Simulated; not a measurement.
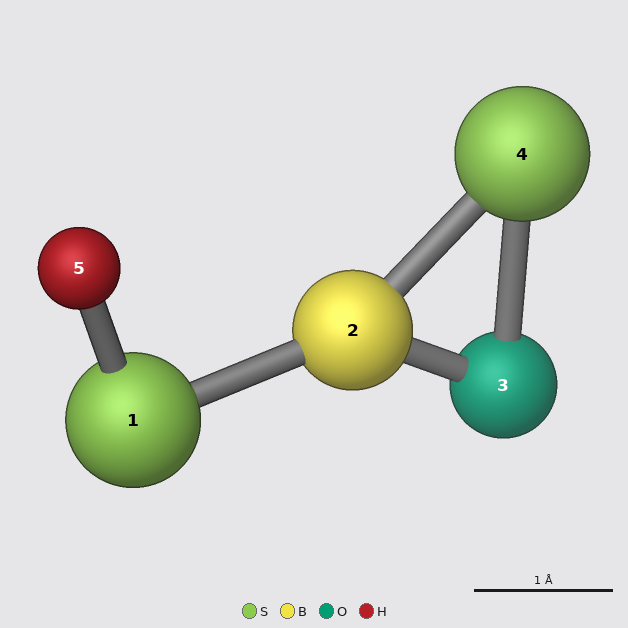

The atoms are numbered. Computed geometry: PBE0-D4/def2-TZVP optimisation. No frequency run is at hand to confirm it as a minimum.

Give the bond lengths.

```json
{"bond": "S1–B2", "length (Å)": "1.769", "order": "single"}
{"bond": "S1–H5", "length (Å)": "1.343", "order": "single"}
{"bond": "B2–O3", "length (Å)": "1.337", "order": "single"}
{"bond": "B2–S4", "length (Å)": "1.774", "order": "single"}
{"bond": "O3–S4", "length (Å)": "1.811", "order": "single"}
```

Time and hardware: the PBE0-D4/def2-TZVP relaxation behind this (5 atoms in its input) needed 16 s of wall time on 2 threads of Arm Neoverse V2. The host was shared, and the program was a development build.
